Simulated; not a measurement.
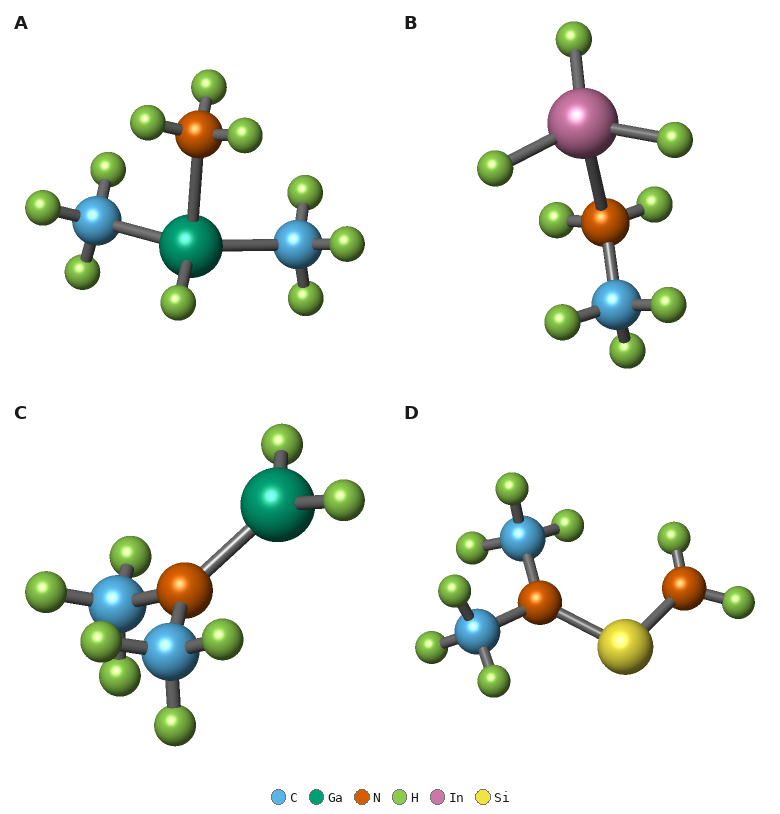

The picture comes from a calculation with the program.

### Which panel belongs to which SMILES?
(1) [CH3][GaH-]([CH3])[NH3+]
(2) CN(C)[Si]N
(3) C[N](C)[GaH2]
(4) C[NH2+][InH3-]

A is (1), B is (4), C is (3), D is (2).

Time and hardware: 4 timed runs behind this (inputs of 11 to 14 atoms) took 5.5 to 27 s of wall time each, on 4 threads of Arm Neoverse V1. The hosts were shared, and the program was a development build.
